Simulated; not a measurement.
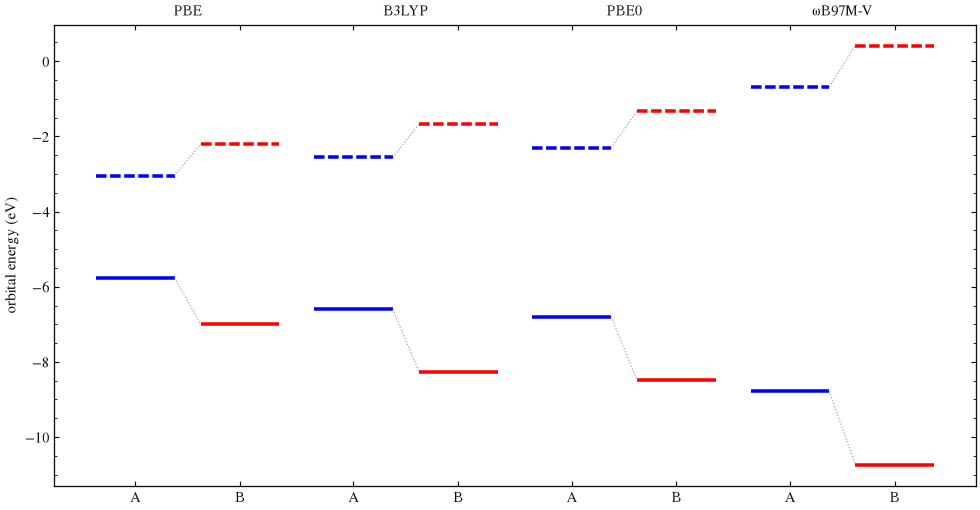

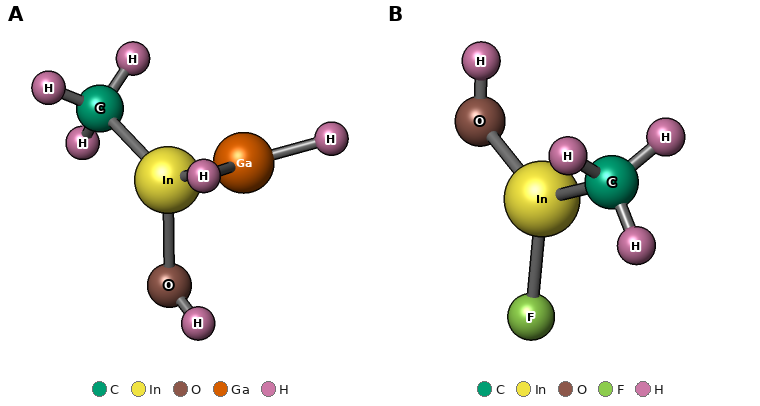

One change: A, CH₆GaInO (SMILES [CH3][In]([OH])[GaH2]), becomes B, CH₄FInO (SMILES [CH3][In]([OH])[F]). GaH₂ on In is replaced by F. HOMO (solid) and LUMO (dashed) computed in def2-TZVPP at PBE0-D4/def2-TZVP geometries, both minima by their frequencies, gas phase. Empty levels above zero depend strongly on the basis.

> What does the change do to HOMO and LUMO?

PBE: the HOMO falls by 1.23 eV, the LUMO rises by 0.84 eV, and the separation goes from 2.72 to 4.79 eV. B3LYP: the HOMO falls by 1.66 eV, the LUMO rises by 0.88 eV, and the separation goes from 4.05 to 6.59 eV. PBE0: the HOMO falls by 1.70 eV, the LUMO rises by 0.99 eV, and the separation goes from 4.49 to 7.18 eV. ωB97M-V: the HOMO falls by 1.95 eV, the LUMO rises by 1.10 eV, and the separation goes from 8.10 to 11.16 eV.

> Do the functionals agree on the effect?

They agree on the direction for both levels; the HOMO shift lies between −1.95 and −1.23 eV and the LUMO shift between 0.84 and 1.10 eV, while the separations themselves differ by up to 6.4 eV between functionals.

Known limits of this run: core potentials past krypton; spin-orbit coupling is left out, and with In it can shift these values.
